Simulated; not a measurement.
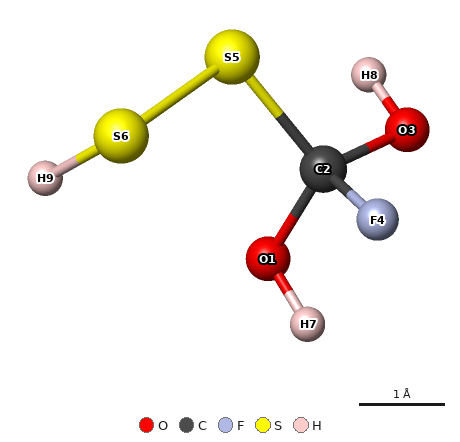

This is the input geometry for a relaxation of CH3FO2S2. A ball-and-stick model, seen at a tilt.

The run prepares the start of a later molecular dynamics calculation, from a guessed geometry.

The calculation used an electronic-structure code, RKS PBE0-D4/STO-3G.

Input file:
```yaml
crystal:
  periodic: [false, false, false]
  atoms:
    - { symbol: O, position_ang: [1.2627, 0.3437, 0.0399] }
    - { symbol: C, position_ang: [0.1672, -0.4465, -0.4036] }
    - { symbol: O, position_ang: [0.6478, -1.7385, -0.5825] }
    - { symbol: F, position_ang: [-0.0935, 0.0135, -1.6372] }
    - { symbol: S, position_ang: [-1.2419, -0.4359, 0.6953] }
    - { symbol: S, position_ang: [-1.8071, 1.5675, 0.7183] }
    - { symbol: H, position_ang: [1.5511, 0.7478, -0.816] }
    - { symbol: H, position_ang: [0.5462, -2.1313, 0.2862] }
    - { symbol: H, position_ang: [-0.9441, 2.0334, 1.6825] }
basis:
  gaussian: { orbitals: STO-3G }
hamiltonian:
  xc: pbe0
  dispersion: d4
relax:
  f_tol: 0.02
  max_steps: 40
scf:
  lower_state_search: "off"
output:
  orbitals: {}
```

Launched with:
```bash
dft run input.yaml --threads 1 --pin off --max-ram 2048MiB --backend cpu --events-out ev --progress --plain --runs-dir out
```

Q: Predict the outcome.

A: After 11 accepted moves (13 points after the start) the energy has fallen by 60.2 kJ/mol. The largest force component goes from 3.2 to 0.015 eV/Å. The line search rejected the trial steps at points 7, 12 of the run, counted from 0. H8 moves most after the best rigid fit: 0.38 Å. By element the largest moves are H 0.38 Å, O 0.27 Å, F 0.23 Å, S 0.20 Å, C 0.13 Å. Among the contacts that change: C2–S5 1.787 → 1.870 Å, C2–O3 1.390 → 1.456 Å, O3–H8 0.959 → 1.020 Å, C2–F4 1.342 → 1.389 Å. Among the angles between lasting bonds that change: O1–C2–S5 114.4° → 106.4°, O1–C2–F4 104.2° → 110.1°, O1–C2–O3 106.9° → 112.4°. Among other motions, groups turn about O1–C2 by about 30°, C2–O3 by about 30°.

The structure at the end:

```xyz
9

O     1.0409    0.4930    0.0687
C     0.0729   -0.4321   -0.4984
O     0.5931   -1.7883   -0.5979
F    -0.2130   -0.0774   -1.8104
S    -1.4220   -0.3880    0.6241
S    -1.7272    1.6714    0.7364
H     1.7356    0.5496   -0.6772
H     0.8804   -1.9674    0.3643
H    -0.8724    1.8929    1.7734
```

After the run, drawn alike:

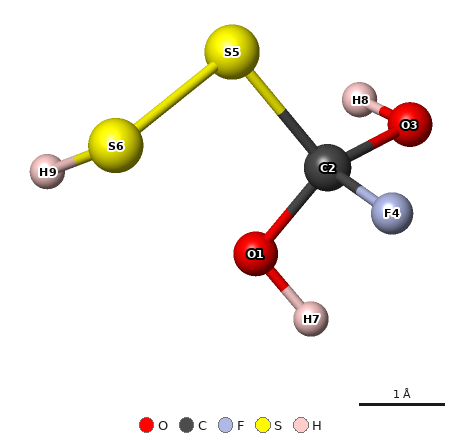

Limits of the set-up: STO-3G is a minimal basis, so the numbers are rough.

Timing: the PBE0-D4/STO-3G relaxation behind this (9 atoms in its input) took 28 s on one thread of Arm Neoverse V2, with a peak memory of 0.14 GiB. The host was shared, so the time is rough. The program was a development build.
